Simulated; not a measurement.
# RuPt3: from a guess to a relaxed structure

The task: take a trial cell of RuPt3 to zero force and stress.

Program: an electronic-structure code. Level of theory: DFT PBE, scalar-relativistic, plane waves, PAW. These are calculated values, not measurements.

## (1) The system as given

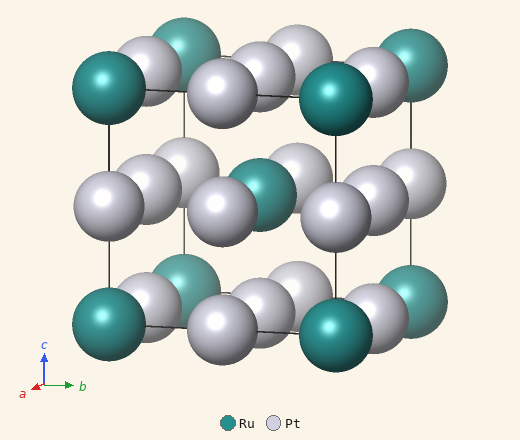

Start, viewed slightly off an axis; ruthenium teal, platinum light grey. Atoms on the faces are drawn again on the opposite ones. The cell drawn here is the conventional one.

As a file:

```cif
data_structure
_symmetry_space_group_name_H-M 'Im-3m'
_symmetry_Int_Tables_number 229
_cell_length_a 5.1062
_cell_length_b 5.1062
_cell_length_c 5.1062
_cell_angle_alpha 90.000
_cell_angle_beta 90.000
_cell_angle_gamma 90.000
_cell_volume 133.14
loop_
_atom_site_label
_atom_site_type_symbol
_atom_site_symmetry_multiplicity
_atom_site_Wyckoff_symbol
_atom_site_fract_x
_atom_site_fract_y
_atom_site_fract_z
_atom_site_occupancy
Ru1 Ru 2 a 0.00000 0.00000 0.00000 1
Pt1 Pt 6 b 0.50000 0.00000 0.00000 1
```

Recipe of the guess: random cell by space group and Wyckoff sites (Im-3m, No. 229). Lengths come from tabulated atomic sizes and are only a guess.

## (2) Probe: one point on a coarse mesh

The input, input.yaml:

```yaml
crystal:
  lattice:
    - [-2.55311917, 2.55311917, 2.55311917]
    - [2.55311917, -2.55311917, 2.55311917]
    - [2.55311917, 2.55311917, -2.55311917]
  atoms:
    - { symbol: Ru, position: [0.0, 0.0, 0.0] }
    - { symbol: Pt, position: [0.0, 0.5, 0.5] }
    - { symbol: Pt, position: [0.5, 0.0, 0.5] }
    - { symbol: Pt, position: [0.5, 0.5, 0.0] }
basis:
  ecutwfc: 420
kpoints:
  mp_grid: { grid: [6, 6, 6] }
hamiltonian:
  xc: pbe
scf:
  occupations: { method: gaussian, width: 0.1 }
  lower_state_search: "off"
output:
  forces: true
  stress: true
  eigenvalues: true
```

Started as:

```console
> dft run input.yaml --threads 1 --pin off --max-ram 2560MiB --backend cpu --events-out ev --progress --plain --runs-dir out
```

The log of the run, shortened:

```text
Warning: RAYON_NUM_THREADS=1 ignored (pool sized by the plan → 1); use --threads N
[...]
Pseudopotentials: kind: paw
Pseudopotential: Ru, paw, valence charge 16, recommended cutoff 420 eV (normal), Ru.paw
Pseudopotential: Pt, paw, valence charge 18, recommended cutoff 420 eV (normal), Pt.paw
Functional definition: PBE
[...]
Crystal: 4 atoms, lattice volume = 66.569 Å³
Basis set: ecut = 420 eV, 1289 PW (Γ), exchange–correlation on 60×60×60 points (8 copies of the dense FFT grid, shifted against one another)
Bands: 42, of which v1, the nominal top of the filled ones, is band 35 counted from 1 (34 counted from 0)
Symmetry: 48 space group operations
Space group: Im-3m (ITA 229), of the structure as read, at distance tolerance 4.1e-5 Å
[...]
SCF converged after 6 iterations
Free energy (F): -43444.754769 eV
[...]
E sigma→0 (E₀):  -43444.731768 eV
Entropy (-TS):   -0.046002 eV (-11.501 meV/atom)
Fermi energy:    20.082855 eV
[...]
--- Forces (eV/Å), atoms counted from 1 ---
  atom   1  Ru    -0.00000000     0.00000000     0.00000000
  atom   2  Pt     0.00000000    -0.00000000    -0.00000000
  atom   3  Pt     0.00000000    -0.00000000     0.00000000
  atom   4  Pt     0.00000000    -0.00000000     0.00000000
[...]
--- Stress (GPa, compression-positive) ---
       12.825655      -0.000000      -0.000000
       -0.000000      12.825655       0.000000
       -0.000000      -0.000000      12.825655
  P = ⅓ Tr σ = 12.8257 GPa (128.257 kbar)
--- Band table (eV; the first three rows and the last of 16) ---
[...]
```

It took 1.2 s on 1 thread of Intel Xeon 6975P-C (Granite Rapids), shared host; peak memory 0.4 GiB.

The probe gives pressure 12.8 GPa, largest force 0.00 eV/Å, gap on this mesh none (metal). A cheap, loose relaxation comes first.

(Continued in part 2 of 3.)
